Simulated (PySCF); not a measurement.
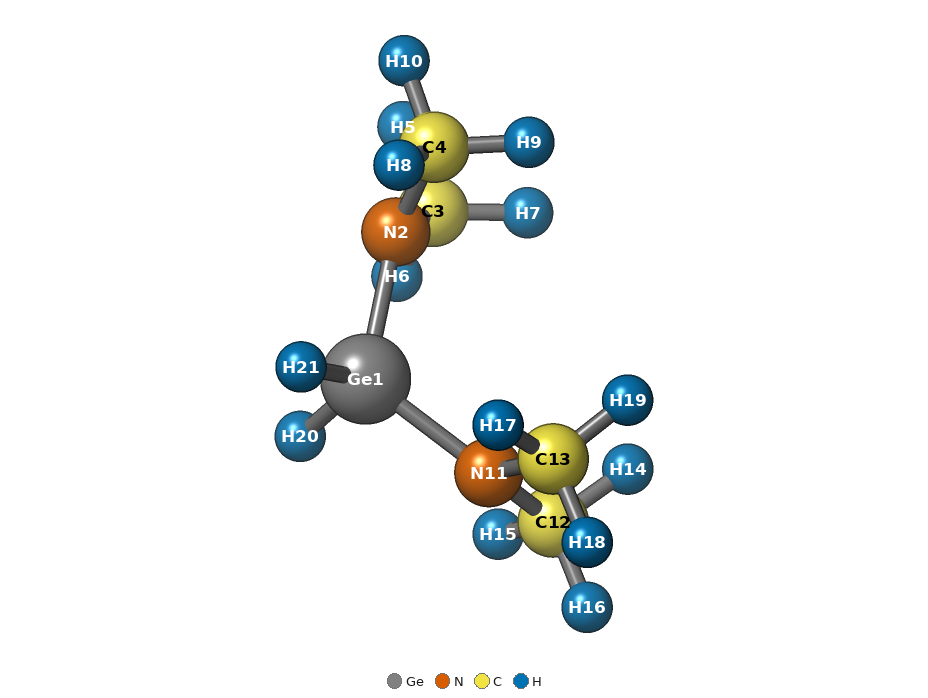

The computed structure is the end point of a PBE0-D3(BJ)/def2-SVP optimisation. No frequency run is at hand to confirm it as a minimum. Properties computed with delta-SCF UKS SCAN, pcX-2 on the ionised atom (unc-x2c-TZVPall on a metal), pcseg-1 elsewhere, spin-free X2C (PySCF 2.14.0).

Give the core-electron binding energies (to vacuum) of N2 1s, C3 1s.

```
atom  level  binding energy (eV)
  N2     1s                403.7
  C3     1s                291.2
```

Run time: the PySCF run behind this (21 atoms in its input) took 23 s (wall time) on 2 threads of AMD EPYC 7B13, with a peak memory of 0.89 GiB. The host was shared, so the time is rough.
